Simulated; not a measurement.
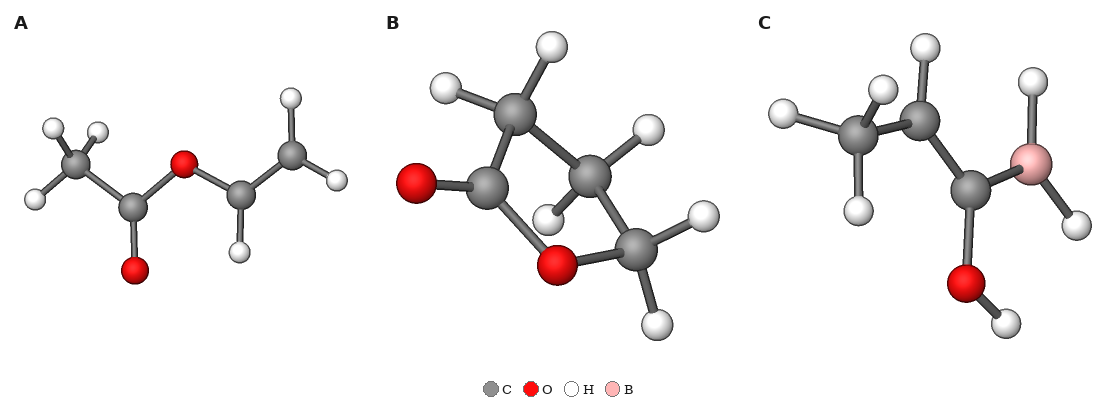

The picture comes from a calculation with the program.

### Which panel belongs to which SMILES?
(1) C=COC(C)=O
(2) B/C(O)=C/C
(3) O=C1CCCO1

A is (1), B is (3), C is (2).

Timing: 3 timed runs behind this (inputs of 12 atoms) took 61 to 96 s of wall time each, on 4 threads of Arm Neoverse N1 or Arm Neoverse V1. The hosts were shared, and the program was a development build.
